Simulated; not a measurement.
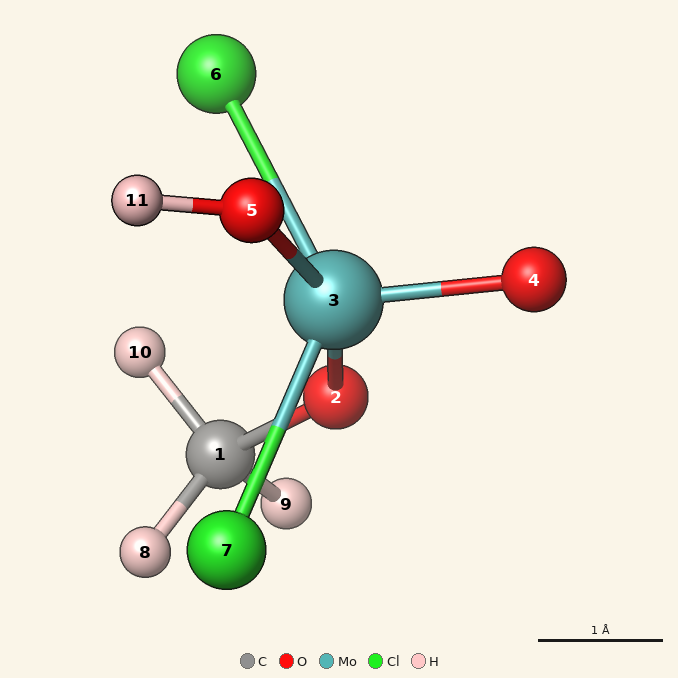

Source: calculation with the program.

Orthographic view. Depth is shown by fading: the farther an atom, the more it takes the colour of the background. The species has charge +1 and is a spin doublet. Geometry: the geometry of the neutral molecule. Other spin states may lie lower.

Give the geometry as a Z-matrix, atoms in numerical order, with these reference atoms: 2 to 1; 3 to 2, 1; 4 to 3, 2, 1; 5 to 3, 4, 2; 6 to 3, 4, 2; 7 to 3, 4, 2; 8 to 1, 2, 3; 9 to 1, 8, 2; 10 to 1, 9, 8; 11 to 5, 3, 4.

```
C  
O    1   1.394
Mo   2   1.838   1   137.5
O    3   1.649   2   100.5   1   179.6
O    3   1.863   4    99.8   2   179.8
Cl   3   2.316   4   113.5   2   -89.7
Cl   3   2.318   4   113.6   2    89.5
H    1   1.096   2   109.5   3   -59.7
H    1   1.091   8   109.9   2   119.5
H    1   1.096   9   109.9   8  -120.3
H    5   0.961   3   126.6   4  -179.0
```

Timing: the PBE-D4/def2-TZVPP run behind this (11 atoms in its input) needed 14 s (wall time) on one NVIDIA H100 GPU, with 2 threads of AMD EPYC 7R13. The host and GPU were shared, and the program was a development build.
